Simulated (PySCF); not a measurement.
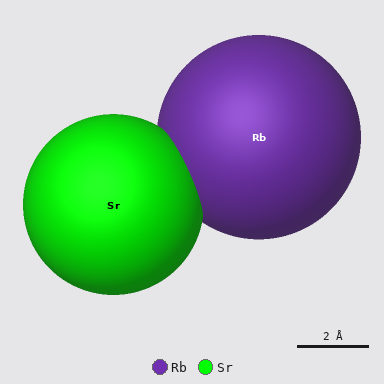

A diatomic species, drawn at its PBE0/3-21G bond length. Charge +1, singlet. Program: PySCF 2.14.0; non-relativistic.

Give the equilibrium distance, the harmonic wavenumber and the dissociation energy to ground-configuration atoms with CCSD/3-21G; HF/3-21G; HSE06/3-21G; MP2/3-21G; PBE0/3-21G; PBEsol/3-21G; SCS-MP2/3-21G; TPSS/3-21G.

The species is RbSr(+).

```json
{"level": "CCSD/3-21G", "r_e (Å)": "4.929", "ω_e (cm⁻¹)": "44", "D_e (eV)": "0.30"}
{"level": "HF/3-21G", "r_e (Å)": "4.868", "ω_e (cm⁻¹)": "46", "D_e (eV)": "0.36"}
{"level": "HSE06/3-21G", "r_e (Å)": "4.609", "ω_e (cm⁻¹)": "51", "D_e (eV)": "0.47"}
{"level": "MP2/3-21G", "r_e (Å)": "4.886", "ω_e (cm⁻¹)": "46", "D_e (eV)": "0.34"}
{"level": "PBE0/3-21G", "r_e (Å)": "4.605", "ω_e (cm⁻¹)": "52", "D_e (eV)": "0.47"}
{"level": "PBEsol/3-21G", "r_e (Å)": "4.559", "ω_e (cm⁻¹)": "52", "D_e (eV)": "0.48"}
{"level": "SCS-MP2/3-21G", "r_e (Å)": "4.894", "ω_e (cm⁻¹)": "45", "D_e (eV)": "0.34"}
{"level": "TPSS/3-21G", "r_e (Å)": "4.671", "ω_e (cm⁻¹)": "51", "D_e (eV)": "0.49"}
```
